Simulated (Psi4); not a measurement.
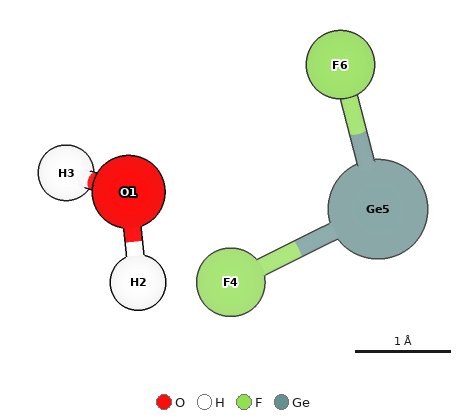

*The structure as given in the input (ball-and-stick view, seen at a tilt; atoms are numbered from 1 in the order of the input). Sticks mark near contacts.*

Bond lengths as drawn: F–Ge 1.74 Å and H–O 0.96 Å.

# Interaction calculation of GeH2OF2 (part 1 of 2)

- system: GeH2OF2, SMILES O.[F][Ge][F]
- method: SAPT0/def2-SVPD, RHF (Psi4 1.11)

Input (run.py):
```python
import psi4

psi4.set_memory(1600000000)
psi4.set_num_threads(1)
psi4.core.set_output_file('f2geh2o.out', False)

mol = psi4.geometry("""
0 1
O     -0.302700     0.200200    -0.140600
H      0.466500     0.548400     0.315300
H     -0.163800    -0.748600    -0.174700
--
0 1
F      1.811520     0.128330    -1.315500
Ge     1.631100     0.908510    -2.865660
F     -0.074920     0.603700    -3.068170
symmetry c1
no_reorient
no_com
""")

psi4.set_options({
    'basis': 'def2-SVPD',
    'scf_type': 'df',
    'freeze_core': 'true',
})

e, wfn = psi4.energy("sapt0", molecule=mol, return_wfn=True)
print(f'total energy {e:.8f} hartree = {e * 27.211386:.5f} eV')
for k, v in sorted(psi4.core.scalar_variables().items()):
    print(f'{k:45s} {v:18.10f}')
```

Hardware: 1 thread of Intel Xeon @ 2.60GHz (Ice Lake), 24 GiB of memory available, shared host.

Command:
```bash
python run.py
```

Log:
```
=> Loading Basis Set <=

    Name: DEF2-SVPD
    Role: ORBITAL
    Keyword: BASIS

   => Loading Basis Set <=

    Name: DEF2-SVPD
    Role: ORBITAL
    Keyword: BASIS

  //>>>>>>>>>>>>>>>>>>>>>>>>>>>>>>>>>>>//
  //              Dimer HF             //
  //<<<<<<<<<<<<<<<<<<<<<<<<<<<<<<<<<<<//

   => Loading Basis Set <=

    Name: DEF2-SVPD
    Role: ORBITAL
    Keyword: BASIS

         ---------------------------------------------------------
                                   SCF
                              RHF Reference
                        1 Threads,   1525 MiB Core
         ---------------------------------------------------------

  ==> Geometry <==

    Molecular point group: c1
    Full point group: C1

    Geometry (in Angstrom), charge = 0, multiplicity = 1:

       Center              X                  Y                   Z               Mass
    ------------   -----------------  -----------------  -----------------  -----------------
         O           -0.302700000000     0.200200000000    -0.140600000000    15.994914619570
         H            0.466500000000     0.548400000000     0.315300000000     1.007825032230
         H           -0.163800000000    -0.748600000000    -0.174700000000     1.007825032230
         F            1.811520000000     0.128330000000    -1.315500000000    18.998403162730
         GE           1.631100000000     0.908510000000    -2.865660000000    73.921177761000
         F           -0.074920000000     0.603700000000    -3.068170000000    18.998403162730

  Running in c1 symmetry.

  Rotational constants: A =      0.24609  B =      0.01553  C =      0.01471 [cm^-1]
  Rotational constants: A =   7377.71639  B =    465.59278  C =    441.12969 [MHz]
  Nuclear repulsion =  285.164154449325508

  Charge       = 0
  Multiplicity = 1
  Electrons    = 60
  Nalpha       = 30
  Nbeta        = 30

  ==> Algorithm <==

  SCF Algorithm Type is DF.
  DIIS enabled.
  MOM disabled.
  Fractional occupation disabled.
  Guess Type is SAD.
  Energy threshold   = 1.00e-08
  Density threshold  = 1.00e-08
  Integral threshold = 1.00e-12

  ==> Primary Basis <==

  Basis Set: DEF2-SVPD
    Blend: DEF2-SVPD
    Number of shells: 49
    Number of basis functions: 123
    Number of Cartesian functions: 133
    Spherical Harmonics?: true
    Max angular momentum: 2

   => Loading Basis Set <=

    Name: (DEF2-SVPD AUX)
    Role: JKFIT
    Keyword: DF_BASIS_SCF

  ==> Integral Setup <==

  DFHelper Memory: AOs need 0.065 GiB; user supplied 1.118 GiB.
  SCF_SUBTYPE=INCORE selected. In-core MEM_DF algorithm will be used.
  Using in-core AOs.

  ==> MemDFJK: Density-Fitted J/K Matrices <==

    J tasked:                   Yes
    K tasked:                   Yes
    wK tasked:                   No
    Memory [MiB]:              1144
    Algorithm:                 Core
    Schwarz Cutoff:           1E-12
    Mask sparsity (%):       1.8904
    Fitting Condition:        1E-10

   => Auxiliary Basis Set <=

  Basis Set: (DEF2-SVPD AUX)
    Blend: DEF2-UNIVERSAL-JKFIT
    Number of shells: 147
    Number of basis functions: 533
    Number of Cartesian functions: 690
    Spherical Harmonics?: true
    Max angular momentum: 5

  Minimum eigenvalue in the overlap matrix is 8.7367574680E-04.
  Reciprocal condition number of the overlap matrix is 1.2575120785E-04.
    Using symmetric orthogonalization.

  ==> Pre-Iterations <==

  SCF Guess: Superposition of Atomic Densities via on-the-fly atomic UHF (no occupation information).

   -------------------------
    Irrep   Nso     Nmo
   -------------------------
     A        123     123
   -------------------------
    Total     123     123
   -------------------------

  ==> Iterations <==

                           Total Energy        Delta E     RMS |[F,P]|

   @DF-RHF iter SAD: -2344.58854930579400   -2.34459e+03   0.00000e+00
   @DF-RHF iter   1: -2348.98367208150466   -4.39512e+00   1.67130e-02 DIIS/ADIIS
   @DF-RHF iter   2: -2349.54345749281811   -5.59785e-01   1.17036e-02 DIIS/ADIIS
   @DF-RHF iter   3: -2349.86868011198385   -3.25223e-01   6.28744e-04 DIIS/ADIIS
   @DF-RHF iter   4: -2349.87076485725947   -2.08475e-03   2.00610e-04 DIIS/ADIIS
   @DF-RHF iter   5: -2349.87100420588558   -2.39349e-04   4.20565e-05 DIIS
   @DF-RHF iter   6: -2349.87102365928831   -1.94534e-05   6.94775e-06 DIIS
   @DF-RHF iter   7: -2349.87102453369152   -8.74403e-07   1.95822e-06 DIIS
   @DF-RHF iter   8: -2349.87102459345260   -5.97611e-08   8.07384e-07 DIIS
   @DF-RHF iter   9: -2349.87102459948983   -6.03723e-09   2.10711e-07 DIIS
   @DF-RHF iter  10: -2349.87102460014421   -6.54381e-10   4.82663e-08 DIIS
   @DF-RHF iter  11: -2349.87102460017513   -3.09228e-11   2.07324e-08 DIIS
   @DF-RHF iter  12: -2349.87102460017968   -4.54747e-12   4.72741e-09 DIIS
  Energy and wave function converged.

  ==> Post-Iterations <==

    Orbital Energies [Eh]
    ---------------------

    Doubly Occupied:

       1A   -405.278331     2A    -52.200632     3A    -46.301771
       4A    -46.300482     5A    -46.299823     6A    -26.277895
       7A    -26.269715     8A    -20.539275     9A     -7.260004
      10A     -5.237647    11A     -5.234186    12A     -5.230809
      13A     -1.721465    14A     -1.717791    15A     -1.710711
      16A     -1.706516    17A     -1.702544    18A     -1.538666
      19A     -1.507973    20A     -1.308781    21A     -0.762870
      22A     -0.699742    23A     -0.675252    24A     -0.660025
      25A     -0.648079    26A     -0.623628    27A     -0.615801
      28A     -0.555707    29A     -0.481347    30A     -0.432652

    Virtual:

      31A      0.013802    32A      0.083955    33A      0.093408
      34A      0.109080    35A      0.137210    36A      0.157446
      37A      0.176807    38A      0.186208    39A      0.199253
      40A      0.208449    41A      0.231247    42A      0.239912
      43A      0.260008    44A      0.267429    45A      0.273904
      46A      0.287598    47A      0.305557    48A      0.352534
      49A      0.373749    50A      0.382071    51A      0.392284
      52A      0.446900    53A      0.457006    54A      0.461217
      55A      0.506925    56A      0.521277    57A      0.523831
      58A      0.540634    59A      0.565036    60A      0.578171
      61A      0.604325    62A      0.630734    63A      0.638462
      64A      0.657654    65A      0.672882    66A      0.680297
      67A      0.707024    68A      0.747929    69A      0.767589
      70A      0.771134    71A      0.803566    72A      0.853819
      73A      0.870155    74A      0.907953    75A      0.916742
      76A      0.952167    77A      0.970283    78A      1.012739
      79A      1.034212    80A      1.049330    81A      1.083288
      82A      1.135733    83A      1.146295    84A      1.290194
      85A      1.370986    86A      1.582246    87A      1.626195
      88A      1.765278    89A      1.785057    90A      1.831962
      91A      1.837492    92A      1.929926    93A      2.034508
      94A      2.065048    95A      2.136662    96A      2.158605
      97A      2.223612    98A      2.255579    99A      2.270598
     100A      2.362906   101A      2.443745   102A      2.652467
     103A      2.747447   104A      2.808958   105A      2.826843
     106A      2.895050   107A      2.909605   108A      2.989071
     109A      3.427708   110A      3.479696   111A      3.632397
     112A      3.739576   113A      3.751584   114A      3.767963
     115A      3.778733   116A      3.792630   117A      3.816271
     118A      3.828749   119A      3.855475   120A      3.877480
     121A      3.959208   122A      4.095676   123A      4.483988

    Final Occupation by Irrep:
              A
    DOCC [    30 ]
    NA   [    30 ]
    NB   [    30 ]

  @DF-RHF Final Energy: -2349.87102460017968

   => Energetics <=

    Nuclear Repulsion Energy =            285.1641544493255083
    One-Electron Energy =               -3847.0701140947539898
    Two-Electron Energy =                1212.0349350452488579
    Total Energy =                      -2349.8710246001796804

Computation Completed

Properties will be evaluated at   0.000000,   0.000000,   0.000000 [a0]

Properties computed using the SCF density matrix

 Multipole Moments:

 ------------------------------------------------------------------------------------
     Multipole            Electronic (a.u.)      Nuclear  (a.u.)        Total (a.u.)
 ------------------------------------------------------------------------------------

 L = 1.  Multiply by 2.5417464519 to convert [e a0] to [Debye]
 Dipole X            :       -122.8410102          124.1657779            1.3247677
 Dipole Y            :        -69.9281901           70.0370108            0.1088206
 Dipole Z            :        249.2860900         -249.7052922           -0.4192022
 Magnitude           :                                                    1.3937654

 ------------------------------------------------------------------------------------

	total time  =          1 seconds =       0.02 minutes

  //>>>>>>>>>>>>>>>>>>>>>>>>>>>>>>>>>>>//
  //            Monomer A HF           //
  //<<<<<<<<<<<<<<<<<<<<<<<<<<<<<<<<<<<//

  ==> Geometry <==

    Molecular point group: c1
    Full point group: C1

    Geometry (in Angstrom), charge = 0, multiplicity = 1:

       Center              X                  Y                   Z               Mass
    ------------   -----------------  -----------------  -----------------  -----------------
         O           -0.302700000000     0.200200000000    -0.140600000000    15.994914619570
         H            0.466500000000     0.548400000000     0.315300000000     1.007825032230
         H           -0.163800000000    -0.748600000000    -0.174700000000     1.007825032230
      Gh(F)           1.811520000000     0.128330000000    -1.315500000000    18.998403162730
      Gh(GE)          1.631100000000     0.908510000000    -2.865660000000    73.921177761000
      Gh(F)          -0.074920000000     0.603700000000    -3.068170000000    18.998403162730

  Running in c1 symmetry.

  Rotational constants: A =      0.24609  B =      0.01553  C =      0.01471 [cm^-1]
  Rotational constants: A =   7377.71639  B =    465.59278  C =    441.12969 [MHz]
  Nuclear repulsion =    9.171300754468179

  Charge       = 0
  Multiplicity = 1
  Electrons    = 10
  Nalpha       = 5
  Nbeta        = 5

  ==> Iterations <==

                           Total Energy        Delta E     RMS |[F,P]|

   @DF-RHF iter SAD:   -75.45624246907170   -7.54562e+01   0.00000e+00
   @DF-RHF iter   1:   -75.89782237342152   -4.41580e-01   3.50549e-03 DIIS/ADIIS
   @DF-RHF iter   2:   -75.94736166575244   -4.95393e-02   2.24715e-03 DIIS/ADIIS
   @DF-RHF iter   3:   -75.97418363498822   -2.68220e-02   1.80860e-04 DIIS/ADIIS
   @DF-RHF iter   4:   -75.97455647486693   -3.72840e-04   3.91612e-05 DIIS
   @DF-RHF iter   5:   -75.97457783676317   -2.13619e-05   8.53229e-06 DIIS
   @DF-RHF iter   6:   -75.97457943190649   -1.59514e-06   1.67810e-06 DIIS
   @DF-RHF iter   7:   -75.97457949948061   -6.75741e-08   2.82415e-07 DIIS
   @DF-RHF iter   8:   -75.97457950121051   -1.72990e-09   4.23965e-08 DIIS
   @DF-RHF iter   9:   -75.97457950124462   -3.41061e-11   1.09362e-08 DIIS
   @DF-RHF iter  10:   -75.97457950124672   -2.10321e-12   1.48634e-09 DIIS
  Energy and wave function converged.

  ==> Post-Iterations <==

    Final Occupation by Irrep:
              A
    DOCC [     5 ]
    NA   [     5 ]
    NB   [     5 ]

  @DF-RHF Final Energy:   -75.97457950124672

   => Energetics <=

    Nuclear Repulsion Energy =              9.1713007544681791
    One-Electron Energy =                -122.8393395021354166
    Two-Electron Energy =                  37.6934592464205238
    Total Energy =                        -75.9745795012467227

Computation Completed

Properties will be evaluated at   0.000000,   0.000000,   0.000000 [a0]

Properties computed using the SCF density matrix

 Multipole Moments:

 ------------------------------------------------------------------------------------
     Multipole            Electronic (a.u.)      Nuclear  (a.u.)        Total (a.u.)
 ------------------------------------------------------------------------------------

 L = 1.  Multiply by 2.5417464519 to convert [e a0] to [Debye]
 Dipole X            :          4.6258558           -4.0041407            0.6217151
 Dipole Y            :         -3.0584801            2.6482622           -0.4102179
 Dipole Z            :          2.1465169           -1.8598685            0.2866485
 Magnitude           :                                                    0.7981076

 ------------------------------------------------------------------------------------

	total time  =          1 seconds =       0.02 minutes

  //>>>>>>>>>>>>>>>>>>>>>>>>>>>>>>>>>>>//
  //            Monomer B HF           //
  //<<<<<<<<<<<<<<<<<<<<<<<<<<<<<<<<<<<//

  ==> Geometry <==

    Molecular point group: c1
    Full point group: C1

    Geometry (in Angstrom), charge = 0, multiplicity = 1:
```

Cost: the Psi4 run behind this (6 atoms in its input) took 7.5 s of wall time on one thread of Intel Xeon at 2.6 GHz (Ice Lake). The machine was shared with other jobs.
